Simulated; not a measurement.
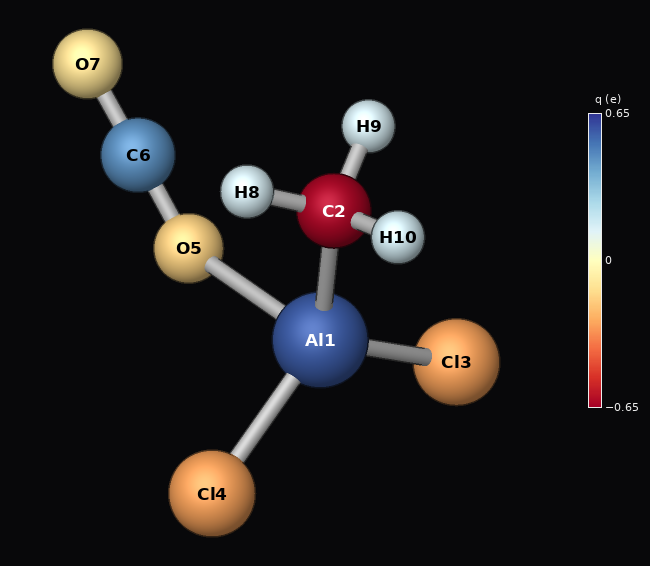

Atoms are coloured by their Mulliken charges. The geometry was computed by an optimisation with PBE0-D4/def2-TZVP. Method: RKS PBE0-D4/def2-TZVP.

Which atom carries the highest charge (most positive or least negative)?

Answer. Al1 (0.56 e).

And the lowest?

Answer. C2 (−0.63 e).

Give the Mulliken charges atom by atom.

```csv
atom,value (e)
Al1,0.56
C2,−0.63
Cl3,−0.28
Cl4,−0.28
O5,−0.16
C6,0.45
O7,−0.12
H8,0.14
H9,0.14
H10,0.16
```

Mulliken values depend strongly on the basis set and can even reverse the polarity of a bond.

Run time: the PBE0-D4/def2-TZVP vibrational analysis behind this (10 atoms in its input) needed 2.7 min of wall time on 8 threads of Arm Neoverse V1. The host was shared, so the time is rough. The program was a development build.
